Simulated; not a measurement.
# One shape, several levels: RbLi (SMILES [Li][Rb])

We compute a comparison of 6 runs (HF/STO-3G, BHLYP/STO-3G, PBE0/STO-3G, revPBE/STO-3G, RPA@PBE/STO-3G, BCCD(T)/STO-3G) of RbLi. 

The results are computed with an electronic-structure code.

## Step 1: The structure to begin with

The species is RbLi (2 atoms), meant as a singlet with charge 0. SMILES: `[Li][Rb]`. The Rb2–Li1 distance was set to 7.106 Å, away from the relaxed value.

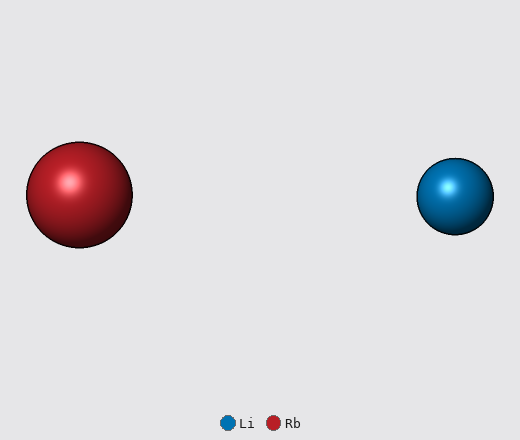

Viewed from a chosen angle; lithium blue, rubidium red.

## Step 2: A single-point energy at HF/STO-3G (run 1)

input.yaml

```yaml
basis:
  gaussian: {orbitals: STO-3G}
crystal:
  periodic: [false, false, false]
  atoms:
    - {symbol: Li, position_ang: [-0.000000, 0.000000, -3.754470]}
    - {symbol: Rb, position_ang: [0.000000, -0.000000, 3.351730]}
hamiltonian: {xc: hf}
accuracy: high
```

Run with:

```sh
dft run input.yaml --threads 1 --pin off --max-ram 3480MiB --events-out events.jsonl --progress --plain --runs-dir runs
```

Output:

```text
Warning: RAYON_NUM_THREADS=1 ignored (pool sized by the plan → 1); use --threads N
Functional definition: HF
  name "HF"
  exchange = exact_x
  correlation = 0
341 factors; integrals over basis functions are off by at most 4.5e-9 eV
mean field evaluation 1: about -79319.2426 eV, gradient 7.5e0 eV
mean field evaluation 2: about -79319.2580 eV, gradient 7.5e0 eV
mean field evaluation 4: about -79319.4554 eV, gradient 2.0e-1 eV
mean field evaluation 8: about -79319.4584 eV, gradient 1.1e-5 eV
mean field evaluation 16: about -79319.2368 eV, gradient 7.1e0 eV
mean field -79319.45835183 eV, -2914.9363297698 hartree, gradient 2.3e-8 eV, S^2 0.000000; 0 other end points of the search recorded, 0 dependent functions left out
reference -79319.45835183 eV, -2914.9363297698 hartree; 20, 20 occupied and 7, 7 virtual orbitals, 341 factors
Total energy: -79319.45835183 eV, -2914.9363297698 hartree
```

Wall time 0.2 s (1 thread of Arm Neoverse V1, shared host).

## Step 3: The energy at BHLYP/STO-3G (run 2)

in.yaml

```yaml
basis:
  gaussian:
    orbitals: STO-3G
crystal:
  periodic: [false, false, false]
  atoms:
    - {symbol: Li, position_ang: [-0.000000, 0.000000, -3.754470]}
    - {symbol: Rb, position_ang: [0.000000, -0.000000, 3.351730]}
hamiltonian:
  xc: {name: BHLYP}
accuracy: high
```

Run with:

```sh
dft run in.yaml --threads 1 --pin off --max-ram 3480MiB --events-out events.jsonl --progress --plain --runs-dir runs
```

Output:

```text
Warning: RAYON_NUM_THREADS=1 ignored (pool sized by the plan → 1); use --threads N
Functional definition: BHLYP
  name "BHLYP"
  parameter a = 0.5
  exchange = (1 - a)*b88_x + a*exact_x
  correlation = lyp_c
341 factors; integrals over basis functions are off by at most 4.5e-9 eV
mean field evaluation 1: about -79362.7269 eV, gradient 7.3e0 eV
mean field evaluation 2: about -79351.1312 eV, gradient 1.6e1 eV
mean field evaluation 4: about -79353.9618 eV, gradient 1.9e1 eV
mean field evaluation 8: about -79362.8534 eV, gradient 4.6e0 eV
mean field evaluation 16: about -79363.2453 eV, gradient 4.2e-8 eV
mean field -79363.24527066 eV, -2916.5454693569 hartree, gradient 3.3e-8 eV, S^2 0.000000; 0 other end points of the search recorded, 0 dependent functions left out
reference -79363.24529497 eV, -2916.5454702505 hartree; 20, 20 occupied and 7, 7 virtual orbitals, 341 factors
Total energy: -79363.24529497 eV, -2916.5454702505 hartree
```

It took 2.9 s on 1 thread of Arm Neoverse V1, shared host; peak memory 0.12 GiB.

## Step 4: The energy at PBE0/STO-3G (run 3)

in.yaml

```yaml
crystal:
  periodic: [false, false, false]
  atoms:
    - {symbol: Li, position_ang: [-0.000000, 0.000000, -3.754470]}
    - {symbol: Rb, position_ang: [0.000000, -0.000000, 3.351730]}
basis:
  gaussian: {orbitals: STO-3G}
accuracy: high
hamiltonian: {xc: {name: PBE0}}
```

Run with:

```sh
dft run in.yaml --threads 1 --pin off --max-ram 3480MiB --events-out events.jsonl --progress --plain --runs-dir runs
```

Output:

```text
Warning: RAYON_NUM_THREADS=1 ignored (pool sized by the plan → 1); use --threads N
Functional definition: PBE0
  name "PBE0"
  parameter a = 0.25
  parameter kappa = 0.804
  parameter beta = 0.06672455060314922
  exchange = (1 - a)*pbe_x(kappa = kappa, mu = beta*pi^2/3) + a*exact_x
  correlation = pbe_c(beta = beta)
341 factors; integrals over basis functions are off by at most 4.5e-9 eV
mean field evaluation 1: about -79351.9264 eV, gradient 8.2e0 eV
mean field evaluation 2: about -79340.5834 eV, gradient 1.7e1 eV
mean field evaluation 4: about -79341.0168 eV, gradient 1.4e1 eV
mean field evaluation 8: about -79352.0835 eV, gradient 4.9e0 eV
mean field evaluation 16: about -79352.7082 eV, gradient 1.6e-8 eV
mean field -79352.70824721 eV, -2916.1582408876 hartree, gradient 4.1e-8 eV, S^2 0.000000; 0 other end points of the search recorded, 0 dependent functions left out
reference -79352.70824945 eV, -2916.1582409698 hartree; 20, 20 occupied and 7, 7 virtual orbitals, 341 factors
Total energy: -79352.70824945 eV, -2916.1582409698 hartree
```

It took 2.6 s on 1 thread of Arm Neoverse V1, shared host; peak memory 0.12 GiB.

Runs 4 to 5 aren't shown in full; the table further down has their settings and results.

## Step 5: The energy at BCCD(T)/STO-3G (run 6)

molecule.yaml

```yaml
crystal:
  periodic: [false, false, false]
  atoms:
    - {symbol: Li, position_ang: [-0.000000, 0.000000, -3.754470]}
    - {symbol: Rb, position_ang: [0.000000, -0.000000, 3.351730]}
basis:
  gaussian:
    orbitals: STO-3G
correlation:
  method: bccd_t
  frozen_orbitals: {Li: 0, Rb: 14}
accuracy: high
scf:
  omitted_lower_state_checks: [cluster_reference, increment]
```

Run with:

```sh
dft run molecule.yaml --threads 1 --pin off --max-ram 3480MiB --events-out events.jsonl --progress --plain --runs-dir runs
```

Output:

```text
Warning: RAYON_NUM_THREADS=1 ignored (pool sized by the plan → 1); use --threads N
[... 12 lines left out ...]
14 core orbitals not correlated: weight in the atoms' cores, before any rotation towards them, 1.000 or more for the frozen orbitals, at most 0.000 for the correlated occupied ones
[... 23 lines left out ...]
Total energy: -79321.06225699 eV, -2914.9952721972 hartree
Checks for a lower state left out: cluster_reference, increment
```

Wall time 0.38 s (1 thread of Arm Neoverse V1, shared host).

## Step 6: Overview of the runs

```tsv
run	level	frozen core orbitals	energy (Eh)	wall time
1	HF/STO-3G	–	-2914.936330	0.2 s
2	BHLYP/STO-3G	–	-2916.545470	2.9 s
3	PBE0/STO-3G	–	-2916.158241	2.6 s
4	revPBE/STO-3G	–	-2916.167030	1.9 s
5	RPA@PBE/STO-3G	14	-2915.034237	2.8 s
6	BCCD(T)/STO-3G	14	-2914.995272	0.38 s
```

## Step 7: Outcome

| quantity | value |
| --- | --- |
| run 6: total energy | -2914.99527 Eh |
| run 6: correlation energy (14 core orbitals frozen) | -58.9 mEh |
| run 6: (T) correction | -0.24 mEh |

In words: Totals of different functionals can't be ranked against each other. In runs 5, 6 the log says that unrestricted orbitals would lower the reference, so the values rest on an unstable closed-shell determinant (other closed-shell runs at this shape may share the fault). In runs 1, 2, 3, 4, 5, 6 the basis is minimal, so the values are rough. In runs 1, 2, 3, 4, 5, 6 relativity is left out where basis or elements ask for it. All runs together took 11 s, the longest 2.9 s.
